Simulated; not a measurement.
```xyz
16

C     1.1832   -1.3958   -1.3895
Ti    1.0733    0.3082   -0.2165
O     2.3027    0.2377    1.0724
Cl    2.1107    1.5828   -1.7476
O    -0.4585    1.5713   -0.2096
C    -1.6488    1.5310    0.2253
C    -2.2161    0.4695    0.9047
C    -1.4468   -0.6540    1.1997
O    -0.2517   -0.8200    0.8501
H     2.1277   -1.4073   -1.9344
H     1.0752   -2.2894   -0.7747
H     0.3539   -1.3323   -2.1035
H     3.1557    0.6770    1.0878
H    -2.2481    2.4293    0.0438
H    -3.2396    0.5300    1.2451
H    -1.8958   -1.4606    1.7913
```

Geometry: PBE0-D4/def2-TZVP.

These are results of RKS PBE0-D4/def2-TZVPP, not measurements.

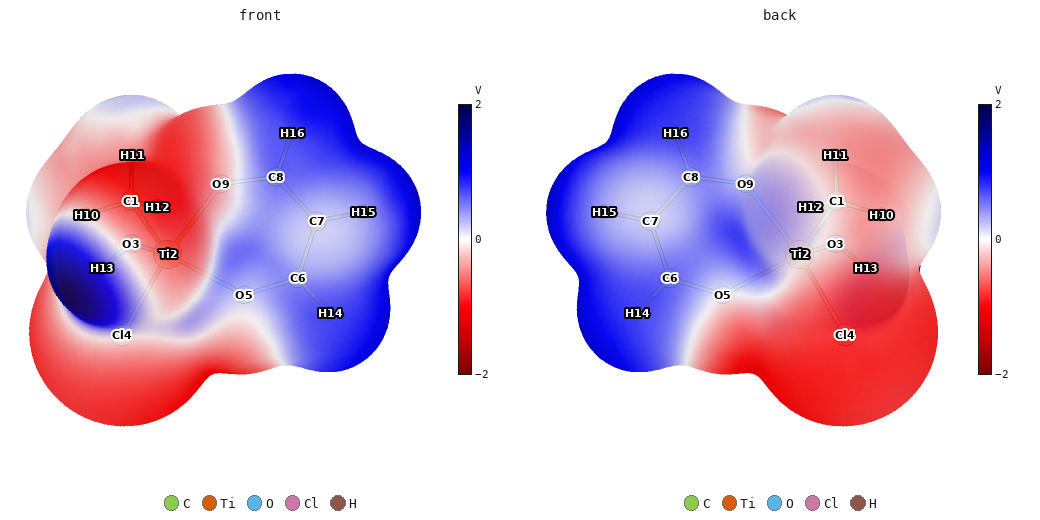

C4H7ClO3Ti (SMILES [CH3][Ti-]1([OH])([Cl])[O]C=CC=[O+]1). The electrostatic potential painted on the density surface at 0.001 e/bohr³, seen from the front and from behind; the colour scale runs from red (negative) to blue (positive).

Where is the surface potential most negative and most positive?

The most negative region (about −1.1 V, or −25 kcal/mol for a unit charge) lies over O3, Cl4 and O5, the most positive (about +1.8 V, or +42 kcal/mol for a unit charge) over H13.

Timing: the PBE0-D4/def2-TZVPP single point behind this (16 atoms in its input) took 5.5 s of wall time on one NVIDIA H100 GPU, with 4 threads of AMD EPYC 7R13. Command: `dft run in.yaml --threads 4 --pin off --events-out ev --progress --plain --max-ram 66560MiB --backend cuda --devices 0, --max-vram 37GiB`. The host and GPU were shared with other jobs. The program was a development build.
